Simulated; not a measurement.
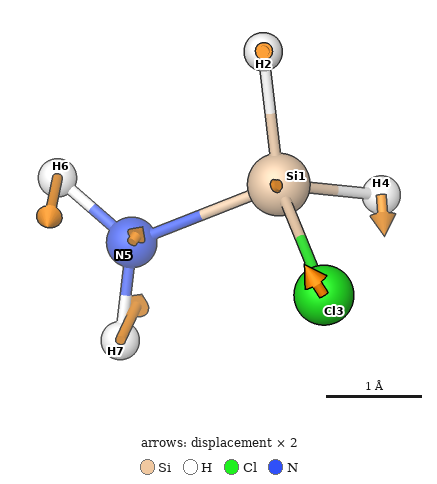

This is a relaxation of SiNH₄Cl. The starting structure is drawn; orange arrows show the displacements, 2 times their true length. The two geometries are superimposed by the best rigid fit.

The picture is a ball-and-stick view, seen from a free direction.

The run prepares the start of a later molecular dynamics calculation, from a guessed geometry.

The calculation used an electronic-structure code, RKS BHLYP-D4/def2-SVPD. Settings: no spin polarisation; force threshold 0.02 eV/Å; at most 40 steps.

Question: Atoms of which element are displaced furthest, and by how much?

Answer: Hydrogen: up to 0.54 Å, against 0.20 Å for chlorine.

Question: Describe the change and its energy.

Answer: H6 moves most after the best rigid fit: 0.54 Å. By element the largest moves are H 0.54 Å, Cl 0.20 Å, N 0.12 Å, Si 0.07 Å. Near-neighbour distances that change, for instance: Si1–N5 1.819 → 1.707 Å, N5–H6 1.060 → 1.004 Å, Si1–Cl3 2.130 → 2.098 Å, Si1–H2 1.460 → 1.470 Å. Among the angles between lasting bonds that change: H6–N5–H7 120.0° → 112.0°, Cl3–Si1–N5 109.5° → 114.2°, H2–Si1–H4 109.5° → 113.9°. After 6 accepted moves (7 points after the start) the energy has fallen by 43.4 kJ/mol. The largest force component goes from 2.4 to 0.0096 eV/Å. The line search rejected the trial step at point 5 of the run, counted from 0. The run took 17 s on 2 threads of Arm Neoverse V2, with other jobs on the host, peak memory 0.2 GiB.
